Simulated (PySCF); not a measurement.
Single-point calculation, with input and output: C₂H₂F₄

- system: C₂H₂F₄, SMILES FC(F)C(F)F
- method: BLYP/def2-TZVP single-point energy, gas phase (PySCF 2.14.0)

The geometry comes from this level: PBE0-D3(BJ)/def2-SVP.

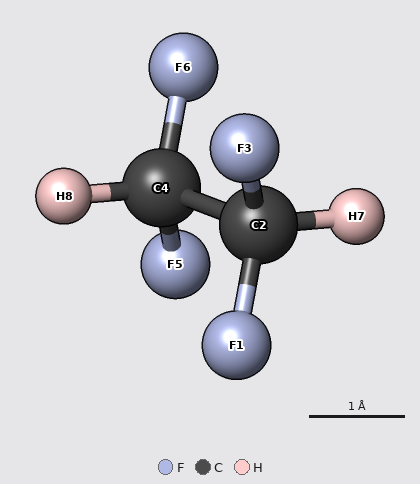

The structure (ball-and-stick view, seen at a tilt; atoms are numbered from 1 in the order of the input). Bond lengths as drawn: C–C 1.52 Å, C–F 1.34 Å and C–H 1.10 Å.

### Input
```
{"job": {"xc": "BLYP", "basis": "def2-TZVP", "kind": "sp"}, "charge": 0, "multiplicity": 1}
F     -1.268979    -1.192534    -0.041188
C     -0.731097     0.014327     0.200594
F     -1.370619     0.931403    -0.543996
C      0.733365    -0.012045    -0.206719
F      1.373076    -0.928613     0.538296
F      1.271008     1.195065     0.034458
H     -0.839997     0.262665     1.271202
H      0.842299    -0.260858    -1.277213
```

The first line tells a small driver script what to run in PySCF; the rest is the geometry in Å.

Machine: 1 CPU thread, shared host.

Launched with:
```bash
OMP_NUM_THREADS=1 python <driver script> task.json out
```

### Log
```
coarse grid: 7760 points
cycle   1  E = -476.7881793410  dE =  8.407e-01  |g| = 9.694e-01  |ddm| = 2.219e+00
cycle   2  E = -476.3470715177  dE =  4.411e-01  |g| = 1.995e+00  |ddm| = 1.374e+00
cycle   3  E = -476.9197434112  dE = -5.727e-01  |g| = 7.572e-02  |ddm| = 9.502e-01
cycle   4  E = -476.9207298331  dE = -9.864e-04  |g| = 3.353e-02  |ddm| = 8.456e-02
cycle   5  E = -476.9209760478  dE = -2.462e-04  |g| = 7.941e-03  |ddm| = 3.442e-02
cycle   6  E = -476.9209858221  dE = -9.774e-06  |g| = 7.564e-04  |ddm| = 5.316e-03
final grid: 79576 points
cycle   7  E = -476.9298039111  dE = -1.029e-04  |g| = 1.059e-02  |ddm| = 4.522e-02
cycle   8  E = -476.9297578216  dE =  4.609e-05  |g| = 2.038e-02  |ddm| = 1.269e-02
cycle   9  E = -476.9298202329  dE = -6.241e-05  |g| = 8.763e-04  |ddm| = 8.758e-03
cycle  10  E = -476.9298203375  dE = -1.045e-07  |g| = 3.037e-04  |ddm| = 8.718e-04
cycle  11  E = -476.9298203573  dE = -1.981e-08  |g| = 5.627e-05  |ddm| = 2.929e-04
cycle  12  E = -476.9298203577  dE = -4.259e-10  |g| = 2.121e-05  |ddm| = 4.611e-05
```

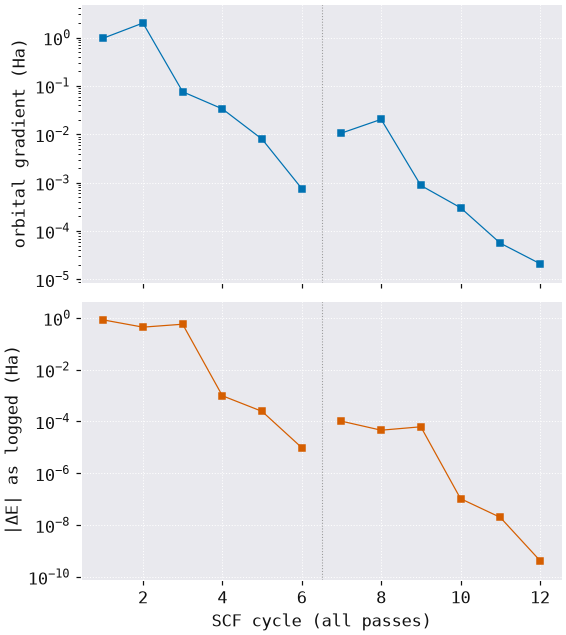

Convergence of the self-consistent field: orbital gradient and size of the energy change against the SCF cycle. The dotted line marks the change from a coarse to the final integration grid. The first 6 cycles use a coarse grid, the final grid takes over at cycle 7, and the field converges after 12 cycles in all.

```
converged SCF energy = -476.9298203577
```

### Key numbers

| quantity | value |
| --- | --- |
| outcome | converged |
| total energy | −476.929820 hartree |
| HOMO | −8.02 eV |
| LUMO | 0.54 eV |
| dipole moment | 0.00 D |
| wall time | 12 s |
| peak memory | 0.59 GiB |

Hardware used: one thread of Arm Neoverse V1. The machine was shared with other jobs.
